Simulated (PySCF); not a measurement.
# C₅H₁₂S₂Si: what the fields show

The calculation's input:

```
{"job": {"kind": "nmr", "xc": "PBE0", "basis": "pcSseg-1"}, "charge": 0, "multiplicity": 1}
C      3.395287    -0.137086     0.611861
S      2.251003     1.221206     0.994685
Si     0.577409     0.579763    -0.192507
C     -0.202570    -1.008791     0.512150
C     -1.564528    -1.295803    -0.117423
C     -2.546321    -0.150987     0.073114
S     -2.194616     1.289317    -0.981989
C     -0.726571     1.946143    -0.134346
H      3.589157    -0.154010    -0.455403
H      4.313918     0.060331     1.153456
H      2.966957    -1.078417     0.938148
H      1.026716     0.380504    -1.573513
H     -0.326879    -0.911267     1.595042
H      0.447034    -1.871147     0.349707
H     -1.992676    -2.196358     0.332742
H     -1.447173    -1.482044    -1.186632
H     -2.562222     0.193714     1.108003
H     -3.552084    -0.457708    -0.213580
H     -0.437091     2.832529    -0.691437
H     -1.019899     2.250789     0.868646
```

Command:

```sh
OMP_NUM_THREADS=1 python probes_run.py task.json out
```

Geometry: GFN2-xTB.

All numbers below come from PySCF 2.14.0, PBE0/pcSseg-1, SCF density, gas phase, non-relativistic.

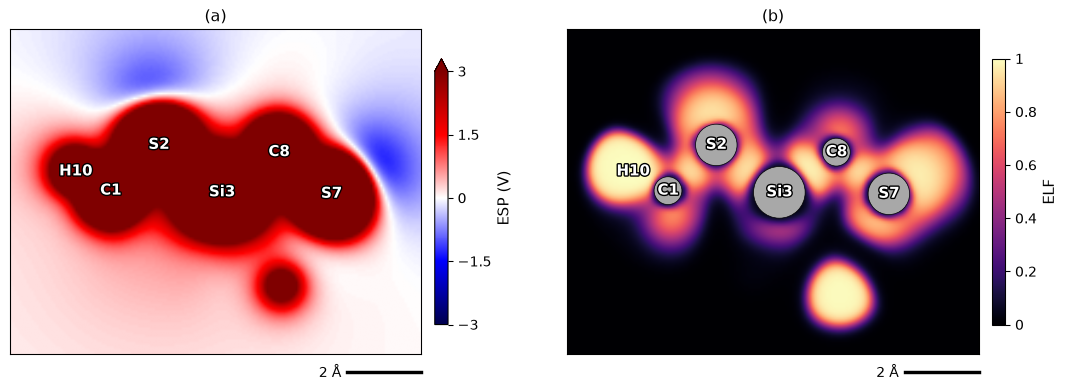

Figure 1. (a) molecular electrostatic potential; (b) electron localisation function on the plane of atoms Si3, C8 and S7. Grey discs cover the atomic cores in the ELF map.

Read the bonding off the picture.

- Atoms in the plane: C, S, Si and H.
- C–S (1.82 Å): the ELF peaks at about 0.90 between the atoms; localised, covalent bonding.
- C–Si (1.89 Å): the ELF peaks at about 0.95 between the atoms, as expected for a covalent bond.
- Si–S (2.15 Å): the ELF peaks at about 0.95 between the atoms (a covalent bond).
- C–H (1.08 Å): the ELF climbs to about 1 towards the hydrogen, as it does in any bond to H (an ordinary covalent bond to hydrogen).
- The ELF also peaks beside S7 and S2, away from the bonds: lone-pair regions.
- In this plane, outside the dense part of the molecule, the potential is most negative (−1.3 V) near S7.

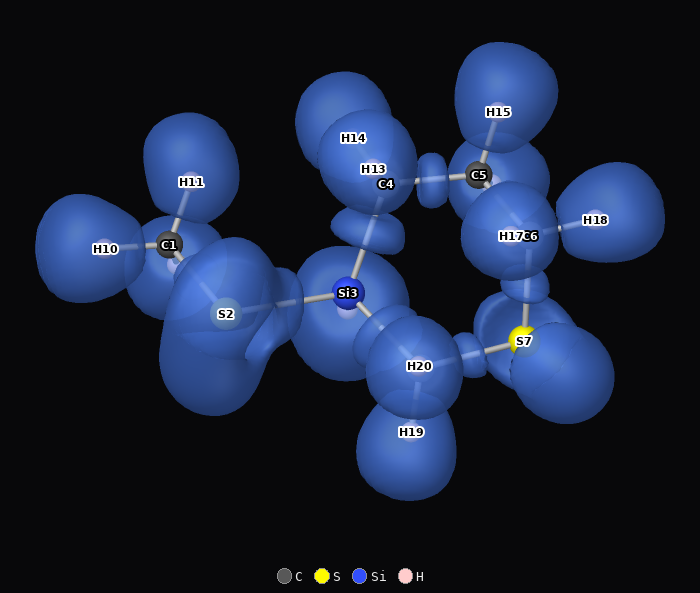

Figure 2. Isosurface of the ELF at 0.8 (blue), seen at a tilt. Only the valence region is drawn (cores and ρ < 0.01 e/Å³ removed).

What do the ELF domains correspond to?

The surface consists of two regions between bonded C–C atoms (shared pairs), three regions between bonded C–S atoms (shared pairs), two regions between bonded C–Si atoms (shared pairs), twelve regions around hydrogen nuclei, one region on S in which the atom's valence shell and bonds are merged and one lobe on S, pointing away from the bonds (lone pairs, which may merge into one lobe). Along the contacts the grid gives the following. C–C (1.52 Å): the ELF peaks at about 0.95 between the atoms: a shared electron pair.

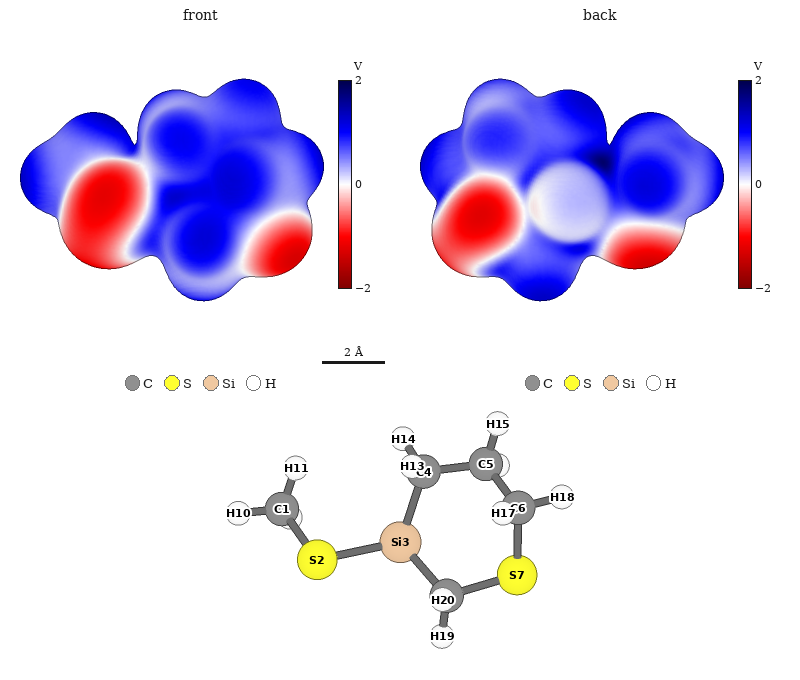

Figure 3. The molecular electrostatic potential painted on the density surface at 0.004 e/bohr³, seen from the front and from behind; red is negative and blue positive. The bare structure is drawn below in the same view.

Where is the surface potential most negative and most positive?

The most negative region (about −1.2 V) lies over S2 and S7, the most positive (about +1.5 V) over Si3.

How polar is the molecule by this calculation?

Its dipole moment is 2.36 D.

Cost: the PBE0/pcSseg-1 NMR shielding run behind this (20 atoms in its input) took 1.7 min on one thread of Arm Neoverse N1, with a peak memory of 0.94 GiB. The host was shared with other jobs, which can slow a run.
